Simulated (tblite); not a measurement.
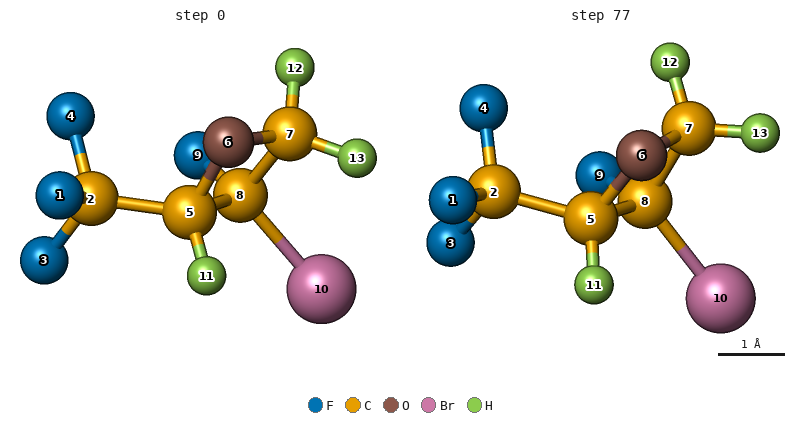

The structure of C4H3BrF4O before (left) and after (right) a relaxation, at one scale.

The picture is a ball-and-stick view, seen at a tilt.

These are results of GFN2-xTB geometry optimisation, gas phase in tblite 0.8.0, not measurements. 

Q: Summarise the run.

A: Over 77 geometry steps the energy falls by 0.691 eV. H13 moves most after the best rigid fit: 0.45 Å. Largest moves by element: H 0.45 Å, F 0.33 Å, O 0.30 Å, Br 0.14 Å, C 0.13 Å. Some distances before and after: F1–C2 1.417 → 1.334 Å, O6–C7 1.368 → 1.433 Å, C2–F4 1.390 → 1.332 Å, C5–C8 1.487 → 1.537 Å. Bond angles that change, for instance: C7–C8–Br10 107.2° → 116.0°, F9–C8–Br10 115.2° → 107.5°, F3–C2–C5 116.4° → 111.0°.

The GFN2-xTB geometry optimisation behind this (13 atoms in its input) took 0.56 s on one thread of Arm Neoverse V1, with a peak memory of 0.18 GiB. The host was shared, so the time is rough.
